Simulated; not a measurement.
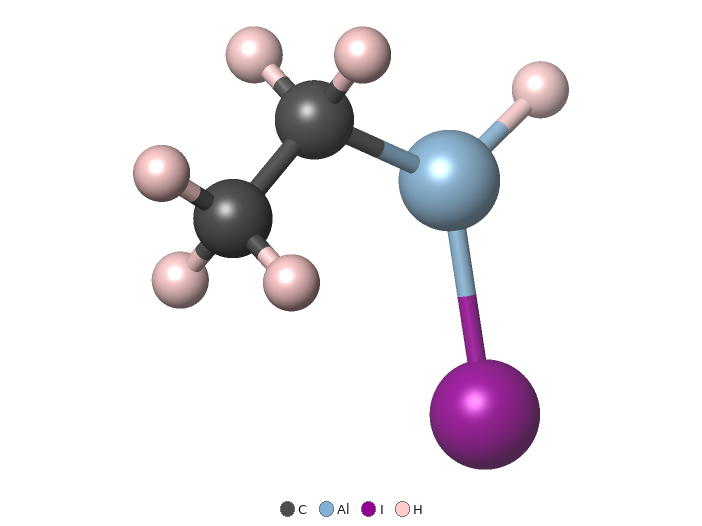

The geometry was computed by an optimisation with PBE-D4/def2-SVP. No frequency run is at hand to confirm it as a minimum.

What does the picture show?

The molecule is C2H6AlI. As SMILES it reads `C[CH2][AlH][I]`. Coordination: 2 C tetrahedral; 1 Al trigonal planar.

Cost: the run behind this (10 atoms in its input) took 24 s on 4 threads of Arm Neoverse V1. The host was shared with other jobs. The program was a development build.
